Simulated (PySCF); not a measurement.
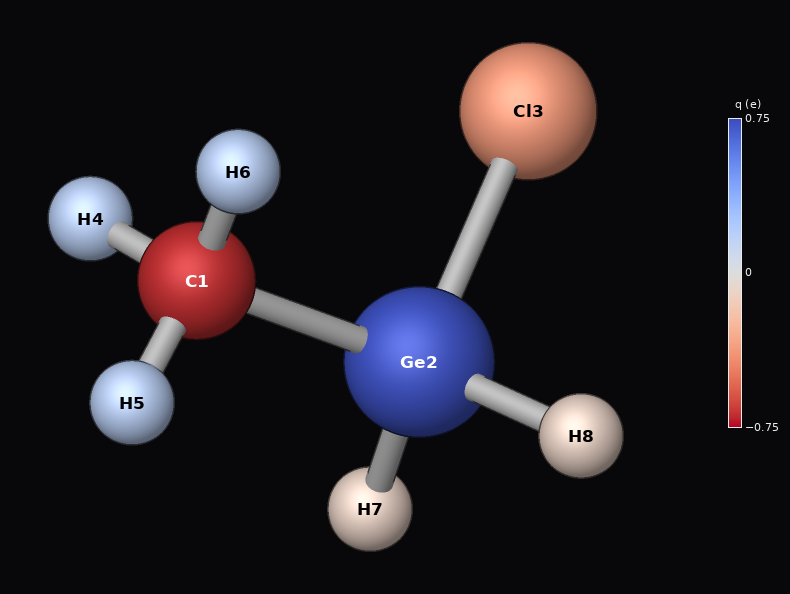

Atoms are coloured by their IAO charges. Computed geometry: PBE0-D3(BJ)/def2-SVP optimisation. No frequency run is at hand to confirm it as a minimum. Properties computed with PBE0/pcSseg-1 in chloroform (IEF-PCM) (PySCF 2.14.0).

List the IAO charges.

```
atom  value (e)
  C1      −0.68
 Ge2       0.72
 Cl3      −0.37
  H4       0.17
  H5       0.17
  H6       0.17
  H7      −0.08
  H8      −0.08
```

The PBE0/pcSseg-1 NMR shielding run behind this (8 atoms in its input) took 11 s on one thread (processor not recorded).
